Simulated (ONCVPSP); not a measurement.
# Bromine: generating and testing an ONCV potential

Aim: build the potential from the settings below, then test how well it stands in for the atom: other configurations, scattering, ghost states and the plane-wave cutoff that it needs.

Program: ONCVPSP 4.0.1.1 (patched build). Reference atom: LDA (Perdew-Wang 92), scalar-relativistic, spherical and spin-unpolarised. All values are calculated.

## Step 1: Settings

Typed settings, in words:

```
element                 : bromine (Br, Z = 35)
type                    : optimised norm-conserving Vanderbilt (ONCV)
frozen core             : [Ar] 3d10
valence charge          : 7
reference configuration : 4s1.75 4p5.25
partial waves           : 4s: rc 1.25 bohr, ncon 4, nbas 7, qcut 4.2 1/bohr, 1 projector; 4p: rc 1.35 bohr, ncon 4, nbas 7, qcut 6.1 1/bohr, 2 projectors, debl 1.1 Ha; d scattering state at 0.44 Ha: rc 1.25 bohr, ncon 4, nbas 8, qcut 8.4 1/bohr, local
local potential         : the d channel
core correction         : Teter function, fcfact 2.5, rcfact 1.15
```

An earlier all-electron run gives the scale for the radii.

All-electron outer shells of the reference configuration (LDA (PZ), scalar-relativistic, ld1.x):

```json
{"shell": "3p", "level (eV)": "-173.60", "outermost node (bohr)": "0.21", "outermost maximum (bohr)": "0.48"}
{"shell": "3d", "level (eV)": "-67.39", "outermost node (bohr)": "–", "outermost maximum (bohr)": "0.43"}
{"shell": "4s", "level (eV)": "-20.53", "outermost node (bohr)": "0.67", "outermost maximum (bohr)": "1.41"}
{"shell": "4p", "level (eV)": "-8.16", "outermost node (bohr)": "0.70", "outermost maximum (bohr)": "1.66"}
```

## Step 2: The generation run

File Br.dat:

```
# ATOM AND REFERENCE CONFIGURATION
# atsym  z   nc   nv     iexc    psfile
  Br 35.00    6    2  -001012      upf
#
#   n    l    f
    1    0    2.00
    2    0    2.00
    2    1    6.00
    3    0    2.00
    3    1    6.00
    3    2   10.00
    4    0    1.75
    4    1    5.25
#
# PSEUDOPOTENTIAL AND OPTIMIZATION
# lmax
    2
#
#   l,   rc,      ep,       ncon, nbas, qcut
    0    1.25    0.00    4    7    4.20
    1    1.35    0.00    4    7    6.10
    2    1.25    0.44    4    8    8.40
#
# LOCAL POTENTIAL
# lloc, lpopt,  rc(5),   dvloc0
    2    5    1.25    0.00
#
# VANDERBILT-KLEINMAN-BYLANDER PROJECTORs
# l, nproj, debl
    0    1    0.80
    1    2    1.10
    2    0    3.30
#
# MODEL CORE CHARGE
# icmod, fcfact, rcfact
    3    2.50    1.15
#
# LOG DERIVATIVE ANALYSIS
# epsh1, epsh2, depsh
   -2.00    5.00    0.02
#
# OUTPUT GRID
# rlmax, drl
    6.00    0.01
#
# TEST CONFIGURATIONS
# ncnf
    4
# nvcnf
#   n    l    f
    2
    4    0    2.00
    4    1    5.00
#
    2
    4    0    2.00
    4    1    4.00
#
    2
    4    0    2.00
    4    1    3.00
#
    2
    4    0    2.00
    4    1    1.00
#
```

Started as:

```
$ oncvpsp.x < Br.dat > Br.out
```

What the program wrote to Br.out (without the consistency checks and plot data):

```text
ONCVPSP  (Optimized Norm-Conservinng Vanderbilt PSeudopotential)
scalar-relativistic version 4.0.1.1, modified

#   n    l    f        energy (Ha)
    1    0    2.00    -4.8863092E+02
    2    0    2.00    -6.3610688E+01
    2    1    6.00    -5.6161779E+01
    3    0    2.00    -8.7312474E+00
    3    1    6.00    -6.3797078E+00
    3    2   10.00    -2.4763580E+00
    4    0    1.75    -7.5423785E-01
    4    1    5.25    -2.9963066E-01

Reference configufation results
  iterations    25
  all-electron total energy (Ha)   -2.60300216D+03

Begin loop to  construct optimized pseudo wave functions
and semi-local pseudopoentials for all angular momenta

Calculating optimized projector #   1

 for l=   0

    Fraction of norm inside rc  0.251115
    Optimizing pswf for qcut=   4.20 a_B^-1,  ecut=   8.83 Ha
    Residual kinetic energy error=  1.07D-02 Ha

    Energy error per electron        Cutoff
         Ha          eV             Ha
         0.01000     0.27211        8.97
         0.00100     0.02721       23.19
         0.00010     0.00272       62.49
         0.00001     0.00027       88.31

   Wellstate for l =  1  n =  5
     eigenvalue =   0.8004
     asymptotic potential =   1.3004
     half-point radius =  3.7539

Calculating optimized projector #   1

 for l=   1

    Fraction of norm inside rc  0.179218
    Optimizing pswf for qcut=   6.11 a_B^-1,  ecut=  18.67 Ha
    Residual kinetic energy error=  3.91D-04 Ha

    Energy error per electron        Cutoff
         Ha          eV             Ha
         0.01000     0.27211        4.03
         0.00100     0.02721       12.35
         0.00010     0.00272       68.80
         0.00001     0.00027       85.85

Calculating optimized projector #   2

 for l=   1

    Fraction of norm inside rc  0.107521
    Optimizing pswf for qcut=   6.11 a_B^-1,  ecut=  18.67 Ha
    Residual kinetic energy error=  4.50D-03 Ha

    Energy error per electron        Cutoff
         Ha          eV             Ha
         0.01000     0.27211       14.31
         0.00100     0.02721       28.86
         0.00010     0.00272      100.98
         0.00001     0.00027      118.58

   Wellstate for l =  2  n =  4
     eigenvalue =   0.4400
     asymptotic potential =   0.9400
     half-point radius =  3.4716

Calculating optimized projector #   1

 for l=   2

    Fraction of norm inside rc  0.055903
    Optimizing pswf for qcut=   8.41 a_B^-1,  ecut=  35.34 Ha
    Residual kinetic energy error=  4.94D-03 Ha

    Energy error per electron        Cutoff
         Ha          eV             Ha
         0.01000     0.27211       31.49
         0.00100     0.02721      119.30
         0.00010     0.00272      153.37
         0.00001     0.00027      216.62

Construct Vanderbilt / Kleinmman-Bylander projectors

B matrix Hermiticity error, ll=   1
   1   2    6.6335E-05

  Orthonormal projector coefficients -4.2286E+03 -2.1510E+01

Model core correction analysis
  based on d2Exc/dn_idn_j

d2excae - all-electron derivatives

   -2.757322D-02   -2.265113D-02
   -2.265140D-02   -2.216949D-02

d2excps - pseudofunction derivatives with no core correction

   -3.686618D-02   -2.790163D-02
   -2.790315D-02   -2.517998D-02

rms 2nd derivative error    6.135364E-03

rmatch, rhocmatch    1.1479    2.1889

Teter function model core charge with specified parameters

d2excps - pseudofunction derivatives with core correction

   -3.363028D-02   -2.619513D-02
   -2.619598D-02   -2.426547D-02

rms 2nd derivative error    4.068326E-03

Pseudoatom total energy  -13.367452

Diagnostic tests using Vanderbilt-Kleinman-Bylander pseudopotentials
  1 or more projectors used as specified by nproj input data

   l    rcore       rmatch      e in        delta e   norm test  slope test

   0   1.2556230   1.2937465  -0.7542378  -0.0000017   1.0000041   0.9999667

   1   1.3571662   1.3983727  -0.2996307   0.0000037   1.0000298   1.0000269
run_diag: lschvkbbe ERROR   2   2   1  60  8.00369332E-01  6.98502938E-01
   1   1.3571662   1.3983727   0.8003693  -0.1018664   0.0325754   0.0403733

   2   1.2556230   1.2937465   0.4400000   0.0000235   1.0000055   1.0000055

 Testing for bound ghosts
   n   l    E NL Schr. Eq   E Basis Diag.   E Cutoff

       0                      -74.080655     78.79  WARNING - GHOST(-)
   1   0       -0.754240       -0.726906     78.79

       1                    -3926.203434    119.37  WARNING - GHOST(-)
   2   1       -0.299627       -0.260829    119.37

 Testing for highly-localized positive-energy ghosts
       l    <radius>/rc     E Basis Diag.   E Cutoff

       1        0.722517        4.161464    119.37  WARNING - GHOST(+)

       1        0.479780       30.154875    119.37  WARNING - GHOST(+)

Test configuration 0

   n   l     f        eae           eps        diff
   1   0  2.0000 -488.63091566
   2   0  2.0000  -63.61068795
   2   1  6.0000  -56.16177947
   3   0  2.0000   -8.73124745
   3   1  6.0000   -6.37970781
   3   2 10.0000   -2.47635804
   4   0  1.7500   -0.75423785   -0.75423957   -1.73D-06
   4   1  5.2500   -0.29963066   -0.29962692    3.74D-06

    Total energies and differences
      AE_ref= -2.60300216D+03  AE_tst= -2.60300216D+03  dif=  0.00D+00
      PS_ref= -1.33674517D+01  PS_tst= -1.33674517D+01  dif= -2.66D-14
      PSP excitation error=  2.66D-14

Test configuration 1

   n   l     f        eae           eps        diff
   1   0  2.0000 -488.61623129
   2   0  2.0000  -63.59622155
   2   1  6.0000  -56.14741622
   3   0  2.0000   -8.71669569
   3   1  6.0000   -6.36523848
   3   2 10.0000   -2.46213337
   4   0  2.0000   -0.74674844   -0.74673877    9.67D-06
   4   1  5.0000   -0.29408599   -0.29407631    9.68D-06

    Total energies and differences
      AE_ref= -2.60300216D+03  AE_tst= -2.60311556D+03  dif= -1.13D-01
      PS_ref= -1.33674517D+01  PS_tst= -1.34808619D+01  dif= -1.13D-01
      PSP excitation error=  6.86D-06

Test configuration 2

   n   l     f        eae           eps        diff
   1   0  2.0000 -489.03448699
   2   0  2.0000  -64.01094848
   2   1  6.0000  -56.56263978
   3   0  2.0000   -9.12914438
   3   1  6.0000   -6.77757650
   3   2 10.0000   -2.87380295
   4   0  2.0000   -1.12422470   -1.12416146    6.32D-05
   4   1  4.0000   -0.64797327   -0.64788889    8.44D-05

    Total energies and differences
      AE_ref= -2.60300216D+03  AE_tst= -2.60264869D+03  dif=  3.53D-01
      PS_ref= -1.33674517D+01  PS_tst= -1.30139377D+01  dif=  3.54D-01
      PSP excitation error= -3.87D-05

Test configuration 3

   n   l     f        eae           eps        diff
   1   0  2.0000 -489.52047698
   2   0  2.0000  -64.49022595
   2   1  6.0000  -57.04283281
   3   0  2.0000   -9.60387381
   3   1  6.0000   -7.25207254
   3   2 10.0000   -3.34706733
   4   0  2.0000   -1.54601324   -1.54567699    3.36D-04
   4   1  3.0000   -1.04476420   -1.04441852    3.46D-04

    Total energies and differences
      AE_ref= -2.60300216D+03  AE_tst= -2.60180562D+03  dif=  1.20D+00
      PS_ref= -1.33674517D+01  PS_tst= -1.21709192D+01  dif=  1.20D+00
      PSP excitation error=  5.87D-06

Test configuration 4

   n   l     f        eae           eps        diff
   1   0  2.0000 -490.66333507
   2   0  2.0000  -65.60844083
   2   1  6.0000  -58.16434395
   3   0  2.0000  -10.70465346
   3   1  6.0000   -8.35192411
   3   2 10.0000   -4.44256646
   4   0  2.0000   -2.48823087   -2.48500473    3.23D-03
   4   1  1.0000   -1.93546357   -1.93258294    2.88D-03

    Total energies and differences
      AE_ref= -2.60300216D+03  AE_tst= -2.59884478D+03  dif=  4.16D+00
      PS_ref= -1.33674517D+01  PS_tst= -9.21208980D+00  dif=  4.16D+00
      PSP excitation error=  2.02D-03
```

It took 3 s on 1 thread of AMD EPYC 7R43, shared host.

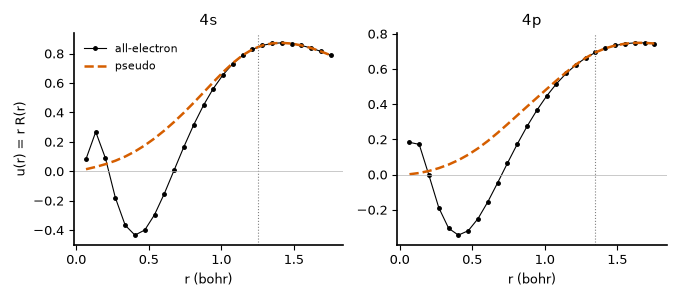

Bound waves of the atom and their pseudo partners (4s, 4p), with the matching radii dotted. The curves join 26 sampled radii, too few to resolve the innermost nodes.

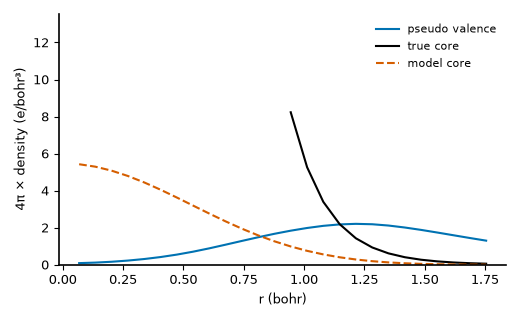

Valence density, true core and model core. The true core is left out near the nucleus, where the program caps it.

## Step 3: The configuration tests of the same run

Energies count from the reference configuration 4s1.75 4p5.25; the error is all-electron less pseudo.

| valence configuration | charge | ΔE all-electron (eV) | error AE − PS (meV) |
| --- | --- | --- | --- |
| 4s2 4p5 | 0 | -3.086 | +0.2 |
| 4s2 4p4 | +1 | 9.619 | -1.1 |
| 4s2 4p3 | +2 | 32.559 | +0.2 |
| 4s2 4p1 | +4 | 113.128 | +55 |

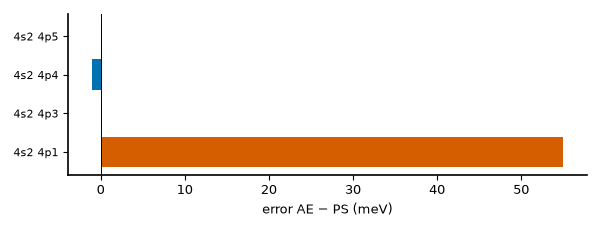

Error of the potential in each test configuration.

## Step 4: Scattering by logarithmic derivatives

Taken from the files of the generation run. The phase is arctan(r·R′/R) of the radial function R, unwrapped, with energies in Ha. A pole is an energy at which the radial function vanishes at the test radius. The pseudo phase is shifted by a multiple of π to meet the all-electron one at the reference energy. Levels narrower than the energy grid can be missing from the poles. The last column is the largest difference on the grid between −0.5 and +0.5 Ha.

```tsv
channel	radius (bohr)	reference (Ha)	poles AE	poles PS	window around the reference with phases within 0.05 rad (Ha)	largest difference near zero (rad)
s	1.27	-0.75	none	none	the whole range	0.005
p	1.37	-0.30	none	3.59	below 3.4	0.000
d	1.27	0.44	none	3.15	-0.5 to 0.9	0.039
```

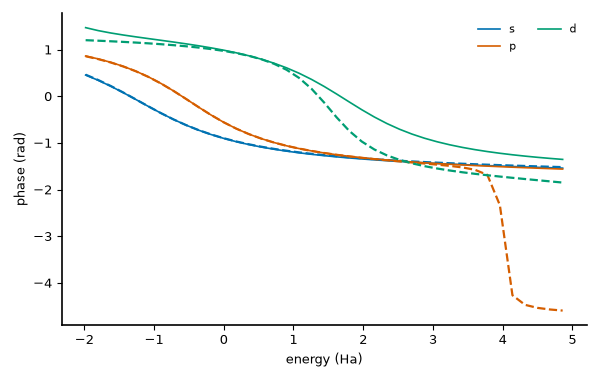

All-electron (solid) and pseudo (dashed) phases against energy.

## Step 5: Convergence and ghost test

From the same output: the cutoffs (Ha) at which the residual kinetic energy of the hardest occupied pseudo-wave falls to 1 and 0.1 mHa per electron are 23 Ha and 69 Ha.

The program's own ghost test: GHOST(-) flagged for s at -2015.8 eV, p at -106837.4 eV; GHOST(+) flagged for p at 113.2 eV, p at 820.6 eV.

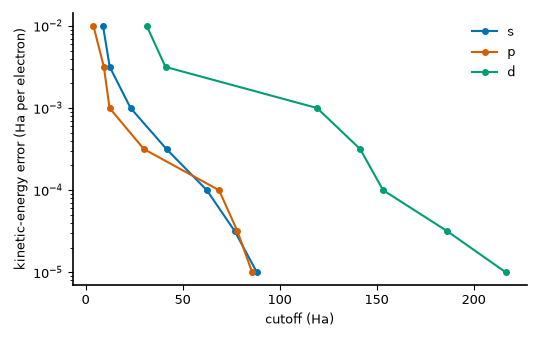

Convergence profile of the first projector's wave in each channel.

## Step 6: Results

| quantity | value |
| --- | --- |
| cutoffs for 1 and 0.1 mHa per electron, occupied waves | 23 Ha and 69 Ha |
| bound ghosts | s at -2015.84 eV, p at -106837.44 eV |
| GHOST(+) flags | p at 113 eV, p at 821 eV |
| largest test error (AE − PS) | +55 meV, for 4s2 4p1 |
| largest phase difference near zero energy, channels read | 0.039 rad |
| rms error of d²Exc/dn², without and with the model core | 6.14 and 4.07 mHa |

What this shows: A bound ghost (s, p) makes it unfit for use: electrons can fall into a state that the atom doesn't have. The worst unpolarised test, 4s2 4p1, is off by 55 meV on 113.1 eV; by total energies transferability rates as fair. That test lies far up in energy; among those under 40 eV, nearer to bonding, the largest error is 1.1 meV. By its cutoff, 23 Ha for the looser tolerance, it is of middling hardness. The tighter tolerance needs 69 Ha, and converged work needs a cutoff nearer that. At the looser tolerance the 4s wave is the slowest; 4p needs 12 Ha. That counts occupied waves only; other projectors can need more. Near zero energy the largest phase difference among the channels read is 0.04 rad, in the d channel. The program also flags highly localised states, GHOST(+) (p). These are tests on the free atom; a crystal test is still owed.
